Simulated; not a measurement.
## CH3AlF2O (charge +1): geometry relaxation (part 1 of 2)

- system: CH3AlF2O, charge +1, multiplicity 2
- method: HF/STO-3G, UHF

The geometry was optimised with HF/STO-3G. Figures and captions count atoms from 1; the log counts them from 0 in places.

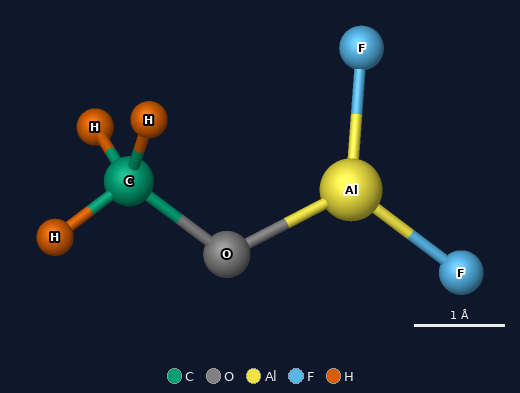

The starting structure (ball-and-stick view, seen at a tilt). Sticks mark near contacts.

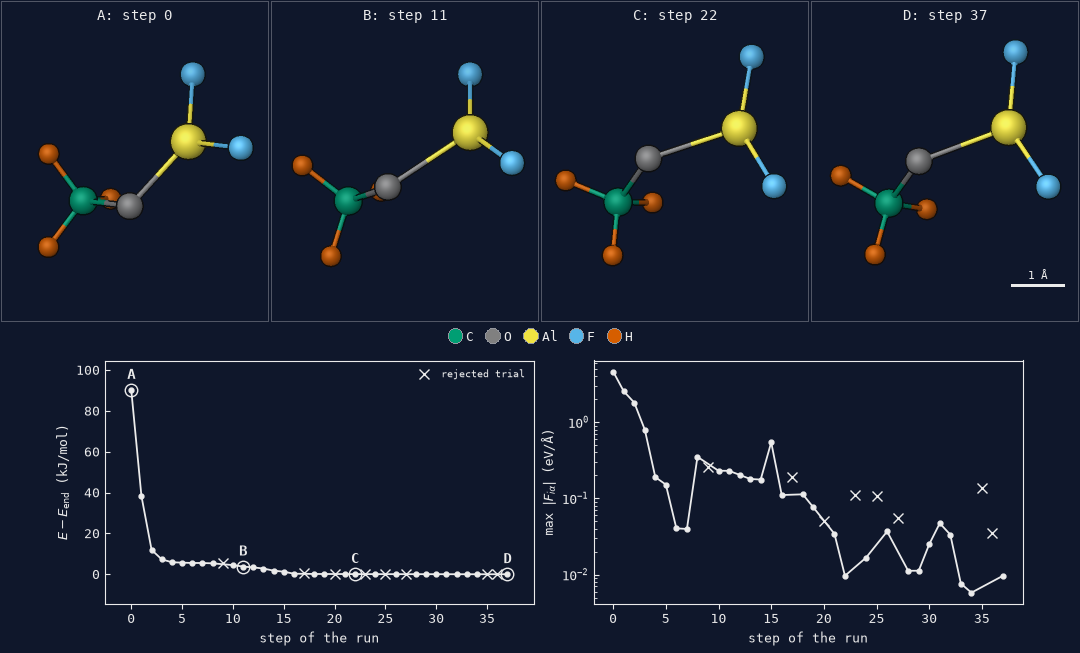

Frames of the relaxation (ball-and-stick view, seen at a tilt) above the curves, on which the letters mark them (the first geometry is step 0 here and step 1 in the log).

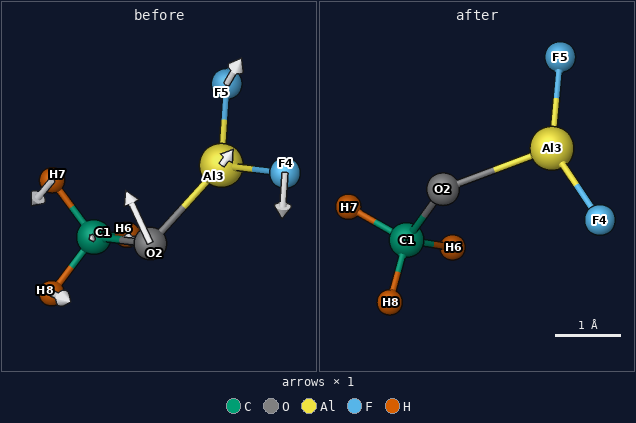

Before (left) and after (right) the relaxation, at one scale (ball-and-stick view, seen at a tilt). The white arrows give the displacements, at true length. The largest move after the best rigid fit is that of O2, 0.94 Å. By element the largest moves are O 0.94 Å, F 0.82 Å, H 0.68 Å, Al 0.33 Å, C 0.10 Å. Among the contacts that change: O2–Al3 1.665 → 1.847 Å, C1–O2 1.419 → 1.460 Å, Al3–F4 1.601 → 1.588 Å. Among the angles that change: F4–Al3–F5 120.1° → 145.5°, C1–O2–Al3 118.7° → 133.7°, O2–Al3–F5 121.4° → 107.3°. The energy falls by 90.2 kJ/mol in 37 geometry steps. The largest force component goes from 4.6 to 0.0097 eV/Å. The line search rejected the trial steps at points 9, 17, 20, 23, 25, 27, 35, 36 (counted from 0) and went back. (Atoms are counted from 1 in the order of the input.)

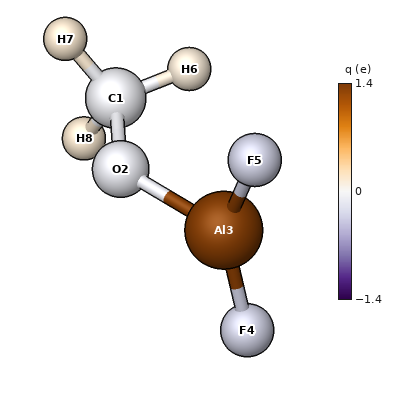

Mulliken charges, as the colour of each atom (ball-and-stick view, seen at a tilt; atoms are numbered from 1 in the order of the input; Mulliken charges depend strongly on the basis). By element: C −0.07, O −0.10, Al +1.34, F −0.30 and H +0.12 to +0.16 e.

The input and output of the run follow.

The input
```yaml
crystal:
  periodic: [false, false, false]
  atoms:
    - {symbol: C, position_ang: [-0.274897, 0.889921, 0.725196]}
    - {symbol: O, position_ang: [-0.802206, -0.247233, 0.060643]}
    - {symbol: Al, position_ang: [0.212672, -1.156786, -0.896237]}
    - {symbol: F, position_ang: [-0.386545, -2.439251, -1.643281]}
    - {symbol: F, position_ang: [1.756758, -0.770965, -1.076022]}
    - {symbol: H, position_ang: [0.121294, 1.649380, 0.038976]}
    - {symbol: H, position_ang: [0.532664, 0.647054, 1.427694]}
    - {symbol: H, position_ang: [-1.067540, 1.370878, 1.307130]}
basis:
  gaussian:
    orbitals: STO-3G
total_charge: 1
magnetization:
  spin_polarized: true
  initial_magnetization: 1
hamiltonian:
  xc: hf
relax: {}
```

Launch command:
```bash
dft run in.yaml --threads 1 --pin off --max-ram 3480MiB --events-out events.jsonl --progress --plain --runs-dir runs
```

Log
```
The last accepted step is kept in runs//last_step.txt (removed where the run ends without a failure and the disk answers)
Functional definition: HF
  name "HF"
  exchange = exact_x
  correlation = 0
461 factors; integrals over basis functions are off by at most 1.7e-5 eV
mean field evaluation 1: about -14904.5946 eV, gradient 2.4e1 eV
mean field evaluation 2: about -14904.6709 eV, gradient 2.5e1 eV
mean field evaluation 4: about -14911.2453 eV, gradient 3.6e0 eV
mean field evaluation 8: about -14911.5540 eV, gradient 3.8e-4 eV
mean field evaluation 16: about -14910.6896 eV, gradient 4.6e0 eV
mean field evaluation 32: about -14911.3490 eV, gradient 5.8e-1 eV
mean field evaluation 64: about -14909.4647 eV, gradient 7.5e-1 eV
mean field -14911.54848549 eV, -547.9892994313 hartree, gradient 3.4e-5 eV, S^2 0.756448; 3 other end points of the search recorded, 0 dependent functions left out
the calculation of the forces begins
reference -14911.54848549 eV, -547.9892994313 hartree; 24, 23 occupied and 8, 9 virtual orbitals, 461 factors
relax step   1: F+E_penalty+E_count = -14911.54848549 eV  Δ(F+E_penalty+E_count) = +0.000e0 eV  max|allowed force component| = 4.613e0 eV/Å  Δτ_max = 0.0000 Å  (158 SCF iters, accepted)
these checks for a lower state are left out or cut short: starts, cluster_reference, orbital_swaps, neighbouring_geometries, increment
461 factors; integrals over basis functions are off by at most 1.5e-5 eV
mean field -14912.08621954 eV, -548.0090607931 hartree, gradient 1.9e-5 eV, S^2 0.756818; 0 other end points of the search recorded, 0 dependent functions left out
[... from here on the field's lines of each further geometry are left out, up to the last ...]
relax step   2: F+E_penalty+E_count = -14912.08621954 eV  Δ(F+E_penalty+E_count) = -5.377e-1 eV  max|allowed force component| = 2.547e0 eV/Å  Δτ_max = 0.0800 Å  (43 SCF iters, accepted)
relax step   3: F+E_penalty+E_count = -14912.36005338 eV  Δ(F+E_penalty+E_count) = -2.738e-1 eV  max|allowed force component| = 1.806e0 eV/Å  Δτ_max = 0.1633 Å  (40 SCF iters, accepted)
relax step   4: F+E_penalty+E_count = -14912.40815492 eV  Δ(F+E_penalty+E_count) = -4.810e-2 eV  max|allowed force component| = 7.990e-1 eV/Å  Δτ_max = 0.1140 Å  (44 SCF iters, accepted)
relax step   5: F+E_penalty+E_count = -14912.42280031 eV  Δ(F+E_penalty+E_count) = -1.465e-2 eV  max|allowed force component| = 1.902e-1 eV/Å  Δτ_max = 0.0419 Å  (42 SCF iters, accepted)
relax step   6: F+E_penalty+E_count = -14912.42488485 eV  Δ(F+E_penalty+E_count) = -2.085e-3 eV  max|allowed force component| = 1.517e-1 eV/Å  Δτ_max = 0.0294 Å  (42 SCF iters, accepted)
relax step   7: F+E_penalty+E_count = -14912.42650044 eV  Δ(F+E_penalty+E_count) = -1.616e-3 eV  max|allowed force component| = 4.044e-2 eV/Å  Δτ_max = 0.0191 Å  (43 SCF iters, accepted)
relax step   8: F+E_penalty+E_count = -14912.42662956 eV  Δ(F+E_penalty+E_count) = -1.291e-4 eV  max|allowed force component| = 3.973e-2 eV/Å  Δτ_max = 0.0032 Å  (39 SCF iters, accepted)
relax step   9: F+E_penalty+E_count = -14912.42833716 eV  Δ(F+E_penalty+E_count) = -1.708e-3 eV  max|allowed force component| = 3.508e-1 eV/Å  Δτ_max = 0.1951 Å  (49 SCF iters, accepted)
relax step  10: F+E_penalty+E_count = -14912.42721126 eV  Δ(F+E_penalty+E_count) = +1.126e-3 eV  max|allowed force component| = 2.572e-1 eV/Å  Δτ_max = 0.1419 Å  (48 SCF iters, rejected (line search))
relax step  11: F+E_penalty+E_count = -14912.43732345 eV  Δ(F+E_penalty+E_count) = -8.986e-3 eV  max|allowed force component| = 2.304e-1 eV/Å  Δτ_max = 0.0710 Å  (48 SCF iters, accepted)
relax step  12: F+E_penalty+E_count = -14912.44485852 eV  Δ(F+E_penalty+E_count) = -7.535e-3 eV  max|allowed force component| = 2.299e-1 eV/Å  Δτ_max = 0.0963 Å  (48 SCF iters, accepted)
relax step  13: F+E_penalty+E_count = -14912.44887262 eV  Δ(F+E_penalty+E_count) = -4.014e-3 eV  max|allowed force component| = 2.035e-1 eV/Å  Δτ_max = 0.1100 Å  (47 SCF iters, accepted)
relax step  14: F+E_penalty+E_count = -14912.45477442 eV  Δ(F+E_penalty+E_count) = -5.902e-3 eV  max|allowed force component| = 1.799e-1 eV/Å  Δτ_max = 0.0370 Å  (42 SCF iters, accepted)
relax step  15: F+E_penalty+E_count = -14912.46543793 eV  Δ(F+E_penalty+E_count) = -1.066e-2 eV  max|allowed force component| = 1.765e-1 eV/Å  Δτ_max = 0.1500 Å  (53 SCF iters, accepted)
relax step  16: F+E_penalty+E_count = -14912.47067482 eV  Δ(F+E_penalty+E_count) = -5.237e-3 eV  max|allowed force component| = 5.429e-1 eV/Å  Δτ_max = 0.1783 Å  (52 SCF iters, accepted)
relax step  17: F+E_penalty+E_count = -14912.48103629 eV  Δ(F+E_penalty+E_count) = -1.036e-2 eV  max|allowed force component| = 1.106e-1 eV/Å  Δτ_max = 0.1658 Å  (49 SCF iters, accepted)
relax step  18: F+E_penalty+E_count = -14912.47968440 eV  Δ(F+E_penalty+E_count) = +1.352e-3 eV  max|allowed force component| = 1.901e-1 eV/Å  Δτ_max = 0.0582 Å  (44 SCF iters, rejected (line search))
relax step  19: F+E_penalty+E_count = -14912.48225944 eV  Δ(F+E_penalty+E_count) = -1.223e-3 eV  max|allowed force component| = 1.131e-1 eV/Å  Δτ_max = 0.0280 Å  (40 SCF iters, accepted)
relax step  20: F+E_penalty+E_count = -14912.48250633 eV  Δ(F+E_penalty+E_count) = -2.469e-4 eV  max|allowed force component| = 7.623e-2 eV/Å  Δτ_max = 0.0238 Å  (42 SCF iters, accepted)
relax step  21: F+E_penalty+E_count = -14912.48232914 eV  Δ(F+E_penalty+E_count) = +1.772e-4 eV  max|allowed force component| = 5.004e-2 eV/Å  Δτ_max = 0.0238 Å  (41 SCF iters, rejected (line search))
relax step  22: F+E_penalty+E_count = -14912.48275940 eV  Δ(F+E_penalty+E_count) = -2.531e-4 eV  max|allowed force component| = 3.434e-2 eV/Å  Δτ_max = 0.0119 Å  (39 SCF iters, accepted)
relax step  23: F+E_penalty+E_count = -14912.48300422 eV  Δ(F+E_penalty+E_count) = -2.448e-4 eV  max|allowed force component| = 9.644e-3 eV/Å  Δτ_max = 0.0273 Å  (41 SCF iters, accepted)
relax step  24: F+E_penalty+E_count = -14912.48295112 eV  Δ(F+E_penalty+E_count) = +5.311e-5 eV  max|allowed force component| = 1.124e-1 eV/Å  Δτ_max = 0.0627 Å  (45 SCF iters, rejected (line search))
relax step  25: F+E_penalty+E_count = -14912.48317917 eV  Δ(F+E_penalty+E_count) = -1.749e-4 eV  max|allowed force component| = 1.668e-2 eV/Å  Δτ_max = 0.0306 Å  (39 SCF iters, accepted)
relax step  26: F+E_penalty+E_count = -14912.48307434 eV  Δ(F+E_penalty+E_count) = +1.048e-4 eV  max|allowed force component| = 1.080e-1 eV/Å  Δτ_max = 0.0496 Å  (39 SCF iters, rejected (line search))
relax step  27: F+E_penalty+E_count = -14912.48327327 eV  Δ(F+E_penalty+E_count) = -9.410e-5 eV  max|allowed force component| = 3.680e-2 eV/Å  Δτ_max = 0.0242 Å  (41 SCF iters, accepted)
relax step  28: F+E_penalty+E_count = -14912.48309519 eV  Δ(F+E_penalty+E_count) = +1.781e-4 eV  max|allowed force component| = 5.601e-2 eV/Å  Δτ_max = 0.0275 Å  (41 SCF iters, rejected (line search))
relax step  29: F+E_penalty+E_count = -14912.48335731 eV  Δ(F+E_penalty+E_count) = -8.404e-5 eV  max|allowed force component| = 1.122e-2 eV/Å  Δτ_max = 0.0135 Å  (39 SCF iters, accepted)
relax step  30: F+E_penalty+E_count = -14912.48342896 eV  Δ(F+E_penalty+E_count) = -7.166e-5 eV  max|allowed force component| = 1.124e-2 eV/Å  Δτ_max = 0.0137 Å  (39 SCF iters, accepted)
relax step  31: F+E_penalty+E_count = -14912.48349193 eV  Δ(F+E_penalty+E_count) = -6.297e-5 eV  max|allowed force component| = 2.506e-2 eV/Å  Δτ_max = 0.0204 Å  (41 SCF iters, accepted)
relax step  32: F+E_penalty+E_count = -14912.48352118 eV  Δ(F+E_penalty+E_count) = -2.925e-5 eV  max|allowed force component| = 4.720e-2 eV/Å  Δτ_max = 0.0299 Å  (40 SCF iters, accepted)
relax step  33: F+E_penalty+E_count = -14912.48356000 eV  Δ(F+E_penalty+E_count) = -3.882e-5 eV  max|allowed force component| = 3.338e-2 eV/Å  Δτ_max = 0.0011 Å  (39 SCF iters, accepted)
relax step  34: F+E_penalty+E_count = -14912.48360579 eV  Δ(F+E_penalty+E_count) = -4.579e-5 eV  max|allowed force component| = 7.632e-3 eV/Å  Δτ_max = 0.0075 Å  (38 SCF iters, accepted)
relax step  35: F+E_penalty+E_count = -14912.48364381 eV  Δ(F+E_penalty+E_count) = -3.802e-5 eV  max|allowed force component| = 5.795e-3 eV/Å  Δτ_max = 0.0150 Å  (38 SCF iters, accepted)
relax step  36: F+E_penalty+E_count = -14912.48301975 eV  Δ(F+E_penalty+E_count) = +6.241e-4 eV  max|allowed force component| = 1.350e-1 eV/Å  Δτ_max = 0.0730 Å  (46 SCF iters, rejected (line search))
relax step  37: F+E_penalty+E_count = -14912.48360870 eV  Δ(F+E_penalty+E_count) = +3.511e-5 eV  max|allowed force component| = 3.501e-2 eV/Å  Δτ_max = 0.0358 Å  (39 SCF iters, rejected (line search))
the calculation of the forces begins
reference -14912.48366726 eV, -548.0236667272 hartree; 24, 23 occupied and 8, 9 virtual orbitals, 461 factors
relax step  38: F+E_penalty+E_count = -14912.48366726 eV  Δ(F+E_penalty+E_count) = -2.344e-5 eV  max|allowed force component| = 9.659e-3 eV/Å  Δτ_max = 0.0175 Å  (42 SCF iters, accepted)
461 factors; integrals over basis functions are off by at most 1.7e-5 eV
mean field evaluation 384: about -14912.3427 eV, gradient 6.1e-1 eV
mean field evaluation 416: about -14910.7645 eV, gradient 9.7e0 eV
mean field -14912.48366726 eV, -548.0236667272 hartree, gradient 1.5e-5 eV, S^2 0.756878; 3 other end points of the search recorded, 0 dependent functions left out
the calculation of the forces begins
reference -14912.48366726 eV, -548.0236667272 hartree; 24, 23 occupied and 8, 9 virtual orbitals, 461 factors
Total energy: -14912.48366726 eV, -548.0236667272 hartree
Atom 0 at    -0.306597     0.938667     0.820343 Å, force     0.000680     0.001114     0.002483 eV/Å
Atom 1 at     0.014974    -0.443620     0.479151 Å, force    -0.001134     0.003440    -0.003232 eV/Å
Atom 2 at     0.447740    -1.301552    -1.098191 Å, force     0.004755    -0.009656     0.002123 eV/Å
Atom 3 at    -0.913109    -1.791108    -1.754705 Å, force     0.002786     0.004726    -0.000003 eV/Å
Atom 4 at     2.024964    -1.215112    -1.264256 Å, force    -0.006900     0.002866    -0.000499 eV/Å
Atom 5 at    -0.117291     1.607427    -0.025574 Å, force    -0.000962    -0.002336     0.001178 eV/Å
Atom 6 at     0.308919     1.205269     1.687201 Å, force    -0.001916    -0.000201    -0.002037 eV/Å
Atom 7 at    -1.367400     0.943027     1.100129 Å, force     0.002691     0.000047    -0.000013 eV/Å
Dipole moment:    -0.163364     0.447557     0.416527 e Å
```

Trajectory as extended XYZ (Å, eV, eV/Å), 38 frames, from step=1 to step=38
```
8
Properties=species:S:1:pos:R:3:forces:R:3 step=1 energy=-14911.54848
C    -0.2749    0.8899    0.7252   -0.0259   3.0080   2.1792
O    -0.8022   -0.2472    0.0606   -2.5980   1.7859   2.0575
Al    0.2127   -1.1568   -0.8962    3.8771  -4.6127  -4.4766
F    -0.3865   -2.4393   -1.6433   -0.2029   0.7494   0.6007
F     1.7568   -0.7710   -1.0760   -0.8356   0.4199   0.5507
H     0.1213    1.6494    0.0390   -0.0669  -0.4727  -0.5972
H     0.5327    0.6471    1.4277    0.0347  -0.7200  -0.2543
H    -1.0675    1.3709    1.3071   -0.1826  -0.1578  -0.0598
8
Properties=species:S:1:pos:R:3:forces:R:3 step=2 energy=-14912.08622
C    -0.2936    0.9503    0.7743    0.4288   0.8732   0.5034
O    -0.7722   -0.2226    0.0695   -1.2684   1.0658   1.1444
Al    0.2522   -1.2046   -0.9425    1.9475  -2.5467  -2.4140
F    -0.4005   -2.4676   -1.6595   -0.2870   0.4440   0.4052
F     1.7858   -0.8102   -1.1129   -0.4452   0.4362   0.4464
H     0.1062    1.6555    0.0290   -0.1408  -0.1158   0.0477
H     0.5245    0.6362    1.4412   -0.1739  -0.0353  -0.0636
H    -1.1101    1.4059    1.3450   -0.0610  -0.1214  -0.0695
8
Properties=species:S:1:pos:R:3:forces:R:3 step=3 energy=-14912.36005
C    -0.2593    0.9656    0.7758   -1.8057  -0.1285   0.4277
O    -0.7498   -0.2172    0.0689   -0.1295  -0.0877  -0.0199
Al    0.2820   -1.2982   -1.0165    0.9537   0.4369   0.0178
F    -0.4702   -2.5094   -1.6695   -0.5571  -0.5389  -0.2187
F     1.7501   -0.6835   -1.0162   -0.2615  -0.0109   0.0764
H     0.1226    1.6430    0.0354    0.3500   0.7819  -0.6879
H     0.5299    0.6420    1.4278    0.7722  -0.2513   0.7474
H    -1.1132    1.4007    1.3384    0.6780  -0.2015  -0.3429
8
Properties=species:S:1:pos:R:3:forces:R:3 step=4 energy=-14912.40815
C    -0.2752    0.9548    0.7825   -0.7990   0.1950   0.2286
O    -0.7038   -0.2399    0.0688   -0.0674  -0.1591  -0.0470
Al    0.3385   -1.2878   -1.0451    0.2330  -0.0110  -0.0686
F    -0.5470   -2.4716   -1.5942   -0.2267  -0.2831  -0.1337
F     1.8073   -0.6926   -1.1080   -0.0197   0.1020   0.0712
H     0.1409    1.6412    0.0500    0.2185   0.3515  -0.2121
H     0.4818    0.6478    1.4989    0.3482  -0.0742   0.3147
H    -1.1504    1.3911    1.2912    0.3130  -0.1210  -0.1533
8
Properties=species:S:1:pos:R:3:forces:R:3 step=5 energy=-14912.42280
C    -0.2802    0.9643    0.7917    0.1521  -0.0881  -0.1140
O    -0.6696   -0.2491    0.0787   -0.1902  -0.1068   0.0103
Al    0.3411   -1.3126   -1.0668    0.0911   0.0891   0.0266
F    -0.5603   -2.4998   -1.6022   -0.0563  -0.0619  -0.0270
F     1.7911   -0.6682   -1.1261   -0.0376  -0.0027   0.0099
H     0.1658    1.6473    0.0624    0.0646   0.1399   0.0359
H     0.4633    0.6570    1.5353    0.0484   0.0820   0.0754
H    -1.1591    1.4042    1.2710   -0.0720  -0.0515  -0.0171
8
Properties=species:S:1:pos:R:3:forces:R:3 step=6 energy=-14912.42489
C    -0.2723    0.9634    0.7891   -0.0058  -0.0283  -0.0016
O    -0.6710   -0.2572    0.0847    0.1517   0.0053  -0.0112
Al    0.3419   -1.3194   -1.0670   -0.0987   0.0207  -0.0041
F    -0.5677   -2.5046   -1.6023    0.0327   0.0264   0.0200
F     1.7833   -0.6601   -1.1389    0.0203   0.0093   0.0139
H     0.1868    1.6603    0.0763   -0.0624  -0.0896   0.0015
H     0.4610    0.6724    1.5534   -0.0784  -0.0245  -0.0489
H    -1.1698    1.3882    1.2487    0.0406   0.0807   0.0303
8
Properties=species:S:1:pos:R:3:forces:R:3 step=7 energy=-14912.42650
C    -0.2728    0.9600    0.7886    0.0072   0.0144  -0.0284
O    -0.6762   -0.2577    0.0850    0.0231   0.0028   0.0184
Al    0.3332   -1.3063   -1.0779    0.0132  -0.0204   0.0404
F    -0.5571   -2.5122   -1.5969    0.0003   0.0282  -0.0103
F     1.7789   -0.6524   -1.1278   -0.0216   0.0105  -0.0139
H     0.1876    1.6480    0.0700   -0.0041  -0.0205   0.0081
H     0.4588    0.6626    1.5501   -0.0176  -0.0158  -0.0114
H    -1.1602    1.4010    1.2530   -0.0004   0.0009  -0.0028
8
Properties=species:S:1:pos:R:3:forces:R:3 step=8 energy=-14912.42663
C    -0.2725    0.9597    0.7885    0.0082   0.0090  -0.0275
O    -0.6753   -0.2596    0.0874    0.0243   0.0015   0.0188
Al    0.3331   -1.3059   -1.0782    0.0104  -0.0228   0.0397
F    -0.5577   -2.5116   -1.5971    0.0010   0.0278  -0.0113
F     1.7780   -0.6506   -1.1287   -0.0183   0.0110  -0.0149
H     0.1894    1.6462    0.0696   -0.0024  -0.0176   0.0050
H     0.4576    0.6633    1.5519   -0.0173  -0.0162  -0.0111
H    -1.1604    1.4014    1.2507   -0.0059   0.0073   0.0014
8
Properties=species:S:1:pos:R:3:forces:R:3 step=9 energy=-14912.42834
C    -0.2582    0.9413    0.7872    0.1974  -0.3508   0.2362
O    -0.6210   -0.3723    0.2371    0.0743   0.3193   0.0707
Al    0.3314   -1.3006   -1.0698    0.0115   0.0822  -0.0311
F    -0.5859   -2.4680   -1.6313    0.0582   0.0128   0.0055
F     1.7243   -0.5410   -1.1955   -0.1274  -0.1156   0.0094
H     0.2881    1.5275    0.0368   -0.0443  -0.0470   0.1290
H     0.3845    0.7073    1.6574   -0.1961   0.2040  -0.3250
H    -1.1710    1.4488    1.1221    0.0265  -0.1047  -0.0947
```

Timing: the run behind this (8 atoms in its input) took 14 s of wall time on one thread of AMD EPYC 9R45 (Zen 5). The host was shared, so the time is rough. The program was a development build.
